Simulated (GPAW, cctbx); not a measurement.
# Bonding in NbAl6Te as X-rays see it

Aim: compute the bonding part of the density of NbAl6Te, find which reflections carry it, and see how it biases an ordinary refinement.

The start was made by putting kin elements into a known structure type; the compound need not exist, or be stable, in this form. All numbers below are calculated.

**1. Find the equilibrium geometry**

The density hangs on the geometry, so cell and atoms are relaxed first, with the symmetry held. The cutoff is set higher than for the density because stress converges slowly with plane waves.

Settings: GPAW 26.7.0, PBE, 570 eV, 5×5×2 k-points (along the axes of the calculation cell), Fermi–Dirac width 0.1 eV, BFGS to 0.03 eV/Å.

```text
cell
1.0
     3.964000000    0.000000000    0.000000000
     0.000000000    3.964000000    0.000000000
     0.000000000    0.000000000    9.008000000
Te Nb Al
1 1 6
Direct
0.000000000 0.000000000 0.000000000
0.500000000 0.500000000 0.500000000
0.000000000 0.500000000 0.748700000
0.500000000 0.000000000 0.251300000
0.500000000 0.000000000 0.748700000
0.000000000 0.500000000 0.251300000
0.000000000 0.000000000 0.500000000
0.500000000 0.500000000 0.000000000
```

```console
$ OMP_NUM_THREADS=1 mpirun -n 4 gpaw python run.py > gpaw.log
```

```text
BFGS:    0      -35.330126        1.099737
BFGS:    1      -35.399135        1.009119
BFGS:    2      -35.768354        0.181765
BFGS:    3      -35.781370        0.186530
...
BFGS:   10      -35.794914        0.077677
BFGS:   11      -35.795918        0.050248
BFGS:   12      -35.796809        0.026686
cell  4.0326 4.0326 8.8818  90.00 90.00 90.00
volume 144.431 A^3, largest force 0.027 eV/A, largest stress 0.11 GPa
```

After 12 steps the volume has changed by +2.0 % and the energy by -0.467 eV; the largest stress left is 0.11 GPa. It took 1.9 min on 4 cores of Arm Neoverse V1 (shared host), peak memory 1.1 GiB.

Relaxed structure: P4/mmm (no. 123), a = 4.0326 Å, b = 4.0326 Å, c = 8.8818 Å, α = 90.00°, β = 90.00°, γ = 90.00°.

| atom | mult. | x | y | z |
| --- | --- | --- | --- | --- |
| Te1 | 1 | 0 | 0 | 0 |
| Nb1 | 1 | 1/2 | 1/2 | 1/2 |
| Al1 | 4 | 0 | 1/2 | 0.7274 |
| Al2 | 1 | 0 | 0 | 1/2 |
| Al3 | 1 | 1/2 | 1/2 | 0 |

**2. The all-electron density**

X-rays see the whole electron density, so the PAW density is rebuilt with its core regions. Subtracting spherical free atoms from the same code cancels the cores and leaves the deformation density Δρ, the part due to bonding.

Settings: PBE, 450 eV, 6×6×3 k-points (along the axes of the calculation cell), Fermi–Dirac width 0.1 eV; primitive cell of 8 atoms.

```console
$ OMP_NUM_THREADS=1 mpirun -n 4 gpaw python run.py > gpaw.log
```

```text
|iter:   1|       0s |  -37.539400 | +0.08 |       |
|iter:   2|       1s |  -36.933000 | -1.78 | -0.92 |
|iter:   3|       2s |  -41.029241 | +0.10 | -0.97 |
...
|iter:   9|       6s |  -35.737326c| -5.83 | -3.49 |
|iter:  10|       6s |  -35.737327c| -6.88 | -3.85 |
|iter:  11|       7s |  -35.737325c| -7.67c| -4.53c|
```

```text
grid (40, 40, 90)  electrons 171.000  moved by bonding 1.405 e
deformation density beyond 0.5 A of the nuclei: max 0.054, min -0.176 e/A^3
atom        x       y       z   Voronoi charge  moment
Te1    0.0000  0.0000  0.0000      0.104       0.00
Nb2    0.5000  0.5000  0.5000      0.169       0.00
Al3    0.0000  0.5000  0.7274     -0.047       0.00
Al4    0.5000  0.0000  0.2726     -0.047       0.00
Al5    0.5000  0.0000  0.7274     -0.047       0.00
Al6    0.0000  0.5000  0.2726     -0.047       0.00
Al7    0.0000  0.0000  0.5000     -0.074       0.00
Al8    0.5000  0.5000  0.0000     -0.012       0.00
mean inner potential of superposed free atoms 18.810 V
total magnetic moment 0.000 muB
```

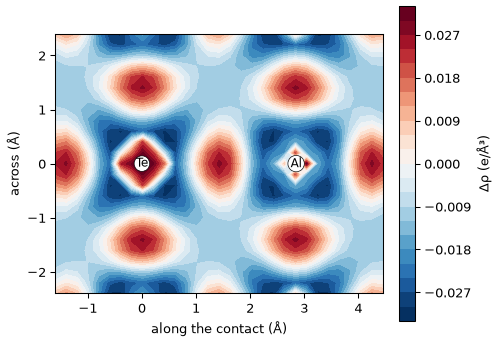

Deformation density in a plane through the shortest contact of the Te atom at the origin; red gains electrons, blue loses them.

Al gains most (-0.05 e) and Nb loses most (+0.17 e), in averages over each element's sites, which isn't the order of electronegativity: valence and coordination count too, and Voronoi cells cut space at the midplane whatever the atoms' sizes. Such charges fall far short of formal ones, since overlapping free atoms already put density on their neighbours. Along the shortest contact from the Te atom at the map's origin, Te–Al at 2.85 Å, Δρ is +0.03 e/Å³ at the midpoint: little piles up between the atoms. At the midpoints of other shortest contacts it is +0.03 (Nb–Al, 2.85 Å) e/Å³. Point values carry grid noise of about 0.01 e/Å³. The run needed 11 iterations, 13 s.

**3. From the density to structure factors**

The Fourier components of Δρ, added to those of the free atoms, give the static X-ray structure factors; the Mott–Bethe relation turns them into the Fourier components V of the potential that fast electrons feel.

```text
static structure factors of the conventional cell: F in electrons, V (Mott-Bethe) in volts
   h  k  l      d  |F| table  |F| free   |F| DFT   change   |V| free  |V| DFT  change %
   0  0  1  8.8818     3.931     3.958     3.752   -0.206     0.762    0.245    -67.8
   0  0  2  4.4409    64.209    64.156    64.017   -0.139     3.079    3.166      2.8
   1  0  0  4.0326    10.287    10.335    10.259   -0.076     0.343    0.383     11.4
   1  0  1  3.6719    60.705    60.662    60.514   -0.148     2.712    2.775      2.3
   1  0  2  2.9854     9.733     9.775     9.998    0.223     0.347    0.283    -18.2
   0  0  3  2.9606    25.703    25.776    26.161    0.386     1.857    1.750     -5.8
   1  1  0  2.8515    57.588    57.571    57.452   -0.119     2.433    2.464      1.3
   1  1  1  2.7150    14.840    14.893    15.108    0.214     0.808    0.758     -6.2
   1  1  2  2.3994   125.744   125.771   125.107   -0.664     7.884    8.006      1.5
   1  0  3  2.3865    54.844    54.838    54.644   -0.195     2.198    2.233      1.6
   0  0  4  2.2205   118.427   118.416   117.630   -0.786     6.954    7.077      1.8
   1  1  3  2.0538     5.248     5.189     4.991   -0.197     0.705    0.731      3.7
   2  0  0  2.0163   119.756   119.702   118.872   -0.830     6.618    6.725      1.6
   2  0  1  1.9663     4.002     4.050     4.195    0.145     0.049    0.066     36.4
```

The largest X-ray change is -0.83 e on 200, 0.7 % of |F|. For electrons V goes as (Z − F)/g², so a change of F counts against Z − F, which is small at low angle and wherever the atoms' terms cancel: |V| of 001 moves by -67.8 % (0.76 to 0.24 V) against -5.2 % in |F|. These compare absolute values; so weak a component may also change sign. The last three rows still change by up to 0.83 e; the table stops while the angles are still low. The tabulated Hartree–Fock atoms differ from the free DFT atoms by up to 0.07 e, so the choice of reference atom matters too.

**4. How cheap can the run be?**

Cutoff and k-mesh: one is changed at a time, to find what the result needs.

```csv
run,ΔF 004 (e),ΔF 112 (e),ΔF 003 (e),q(Al) (e),moved (e),time
450 eV 6×6×3,-0.786,-0.664,+0.386,-0.046,1.405,13 s
250 eV 6×6×3,-0.790,-0.667,+0.389,-0.048,1.411,8.2 s
350 eV 6×6×3,-0.786,-0.665,+0.386,-0.044,1.408,12 s
750 eV 6×6×3,-0.786,-0.665,+0.386,-0.045,1.407,28 s
450 eV 2×2×1,-0.981,-0.585,+0.357,-0.034,1.538,7.5 s
450 eV 3×3×2,-0.860,-0.667,+0.373,-0.043,1.392,8.2 s
```

Within 0.02 e of the base on all three: 250 eV 6×6×3, 350 eV 6×6×3 and 750 eV 6×6×3. The largest error, 0.195 e, comes with 450 eV 2×2×1. Times are from shared hosts.

**5. What a spherical-atom refinement makes of it**

Routine crystallography fits spherical atoms. To see the bias, intensities are simulated from tabulated atoms plus the DFT change ΔF, so that bonding alone can misfit (6606 reflections of the full sphere, merged to the counts below, to 0.45 Å, 1.5 % proportional noise plus counting noise, assumed isotropic U as listed, Δρ smeared by the mean U) and refined with cctbx over different ranges.

| range | data | R1 | GooF | U Te1 (true 0.0073) | U Nb1 (true 0.008) | U Al1 (true 0.0118) | U Al2 (true 0.0118) | largest shift (Å) | Δρ max, min (e/Å³) |
| --- | --- | --- | --- | --- | --- | --- | --- | --- | --- |
| all data | 557 | 0.0050 | 0.99 | 0.0073 | 0.0080 | 0.0118 | 0.0117 | 0.0001 | 0.21, -0.38 |
| low resolution, d > 0.84 | 106 | 0.0053 | 1.27 | 0.0073 | 0.0080 | 0.0118 | 0.0121 | 0.0001 | 0.09, -0.21 |
| high order, d < 0.75 | 415 | 0.0049 | 0.89 | 0.0073 | 0.0080 | 0.0118 | 0.0117 | 0.0003 | 0.16, -0.17 |
| occupancies free, d > 0.7 | 170 | 0.0050 | 1.20 | 0.0073 | 0.0080 | 0.0118 | 0.0113 | 0.0004 | 0.14, -0.25 |

With all data GooF is 0.99, so at this noise the bonding hardly shows; the top residual peak, near noise level, lies 1.59 Å from Nb and 1.76 Å from Al. No U is off by more than 3 s.u. at low resolution. With Te1 held at 1 and the scale free, the other occupancies refine to Nb1 0.998(0.001), Al1 0.997(0.003), Al2 0.987(0.005) and Al3 0.993(0.005), within three s.u. of full.

**6. Answer**

Bonding moves 1.41 e in the primitive cell of NbAl6Te and changes the structure factors of the conventional cell in the table above by at most 0.83 e (200, 0.7 %), and among reflections above 2 % of the strongest by up to 5.2 % (001). The shortest bond, Te–Al, has Δρ = +0.03 e/Å³ at its midpoint. Within 0.02 e of the base on all three: 250 eV 6×6×3, 350 eV 6×6×3 and 750 eV 6×6×3. The largest error, 0.195 e, comes with 450 eV 2×2×1. With all data GooF is 0.99, so at this noise the bonding hardly shows. Limits: static density, frozen cores, no spin–orbit coupling.

[Outputs are excerpts: Python notices, other lines and further rows are left out; steps that failed or that the build refused (PBEsol, TPSS) are not shown.]

[Logs are printed without paths, hosts, clocks, repeated set-up lines and the standing remarks that a program may print on its own settings, such as how far it seeks lower states.]
